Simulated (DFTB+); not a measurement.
C₂H₉N₃Si: energy and gradient calculation

- system: C₂H₉N₃Si
- method: GFN1-xTB, R-SCC, dispersion built in (DFTB+ 25.1)

The geometry: force field.

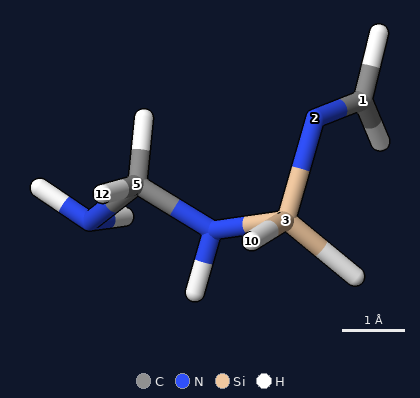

**Figure 1.** The structure as given in the input (stick view, seen at a tilt; atoms are numbered from 1 in the order of the input). Bond lengths as drawn: C–H 1.09 to 1.13 Å, C–N 1.28 to 1.45 Å, H–N 0.99 to 1.05 Å, H–Si 1.49 to 1.51 Å and N–Si 1.61 to 1.72 Å.

**Input file (dftb_in.hsd)**
```
Geometry = {
  TypeNames = {
    "C" "N" "Si" "H"
  }
  TypesAndCoordinates [Angstrom] = {
    1 0.596000 -1.898800 -1.728000
    2 1.323300 -0.955800 -1.253400
    3 1.259800 -0.765300 0.451400
    2 -0.087400 0.055400 0.760100
    1 -0.457900 1.332800 0.216700
    2 -1.703500 1.679400 0.883000
    4 -0.103100 -2.498600 -1.146800
    4 0.569500 -1.996200 -2.837400
    4 1.240600 -2.072100 1.162800
    4 2.415900 0.072400 0.954100
    4 -0.284500 0.126200 1.790600
    4 0.315000 2.098400 0.508600
    4 -0.640400 1.350600 -0.869000
    4 -2.381600 0.928200 0.671400
    4 -2.083500 2.492700 0.465200
  }
}
Hamiltonian = xTB {
  Method = "GFN1-xTB"
  MaxSCCIterations = 100
  Mixer = Broyden {
    MixingParameter = 0.1
  }
}
Analysis = {
  PrintForces = Yes
}
Options = {
  WriteResultsTag = Yes
}
InputVersion = 25.1
```

Hardware: 1 thread of Intel Xeon (Granite Rapids), 32 GiB of memory available, shared host.

Launch command:
```bash
dftb+ > dftb.out
```

**The program's output**
```
|  DFTB+ development version (commit: a23bfb2)

Reading input file 'dftb_in.hsd'
Parser version: 14

--------------------------------------------------------------------------------

Processed input in HSD format written to 'dftb_pin.hsd'

Starting initialization...
--------------------------------------------------------------------------------
OpenMP threads:              1
Chosen random seed:          648639375
Current stacksize:           unlimited
Mode:                        Static calculation
Self consistent charges:     Yes
SCC-tolerance:                 0.100000E-04
Max. scc iterations:                    100
Shell resolved Hubbard:      Yes
Spin polarisation:           No
Nr. of up electrons:            18.000000
Nr. of down electrons:          18.000000
Periodic boundaries:         No
Electronic solver:           Relatively robust
Mixer:                       Broyden mixer
Mixing parameter:                  0.100000
Nr. of chrg. vec. in memory:            100
Max. SCC-cycles:                        100
tblite library version:      0.3.0
-> parametrization:          GFN1-xTB
-> repulsion:                Yes
-> dispersion:               Yes
-> halogen bonding:          Yes
-> electrostatics:           Yes
   -> isotropic:             Yes
   -> anisotropic:           No
   -> third-order:           Yes
Electronic temperature:              0.950045E-03 H      0.258520E-01 eV
Initial charges:             Set automatically (system chrg:   0.000E+00)
Included shells:             C:  s, p
                             N:  s, p
                            Si:  s, p, d
                             H:  s, s2
Extra options:
                             Mulliken analysis
                             Force calculation
Force type                   original

--------------------------------------------------------------------------------

***  Geometry step: 0

 iSCC Total electronic   Diff electronic      SCC error
    1   -0.20551873E+02    0.00000000E+00    0.14472277E+01
    2   -0.20631252E+02   -0.20551873E+02    0.11510415E+01
    3   -0.20665034E+02   -0.79379593E-01    0.10173115E+01
    4   -0.20636525E+02   -0.33781320E-01    0.11340685E+01
    5   -0.20736085E+02    0.28508777E-01    0.16727911E+00
    6   -0.20728210E+02   -0.99560654E-01    0.28582654E+00
    7   -0.20740404E+02    0.78752651E-02    0.62071566E-01
    8   -0.20740891E+02   -0.12193500E-01    0.50889905E-01
    9   -0.20741294E+02   -0.48708094E-03    0.60763783E-02
   10   -0.20741308E+02   -0.40280571E-03    0.54579543E-02
   11   -0.20741313E+02   -0.14475922E-04    0.72460077E-03
   12   -0.20741313E+02   -0.51401278E-05    0.64080024E-03
   13   -0.20741313E+02   -0.13722810E-06    0.53800559E-03
   14   -0.20741313E+02   -0.14201603E-07    0.17804650E-03
   15   -0.20741313E+02   -0.41555733E-07    0.79757219E-04
   16   -0.20741313E+02   -0.37919712E-08    0.91967519E-05

Total Energy:                      -20.5158188594 H         -558.2638 eV
Extrapolated to 0K:                -20.5158188594 H         -558.2638 eV
Total Mermin free energy:          -20.5158188594 H         -558.2638 eV
Force related energy:              -20.5158188594 H         -558.2638 eV

--------------------------------------------------------------------------------
--------------------------------------------------------------------------------
SCC                                    +       0.01 ( 61.8%)       0.01 ( 70.0%)
--------------------------------------------------------------------------------
Missing                                +       0.01 ( 38.2%)       0.01 ( 30.0%)
Total                                  =       0.02 (100.0%)       0.02 (100.0%)
--------------------------------------------------------------------------------
```

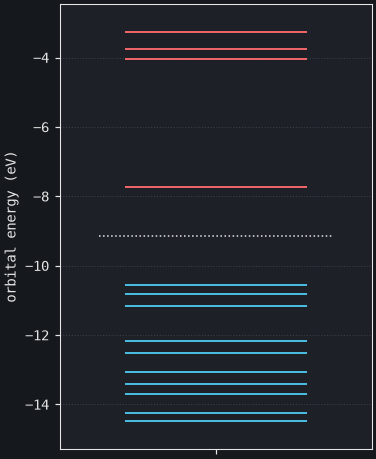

**Figure 2.** Orbital energies near the frontier; the dotted line parts filled from empty levels, and levels within 0.02 eV of each other stand side by side. Highest filled −10.57 eV, lowest empty −7.72 eV, 2.85 eV apart.

**Key numbers**

```tsv
quantity	value
outcome	converged
Mermin free energy	−20.515819 hartree
basis functions	47
largest force	4.752 eV/Å
HOMO	−10.57 eV
LUMO	−7.72 eV
dipole moment	3.08 D
peak memory	0.071 GiB
```

**Remarks**

Settings chosen away from the usual ones: mixer_damping.

Timing: the DFTB+ run behind this (15 atoms in its input) took 0.06 s (wall time) on one thread of Intel Xeon 6975P-C (Granite Rapids). The machine was shared with other jobs, which can slow a run.
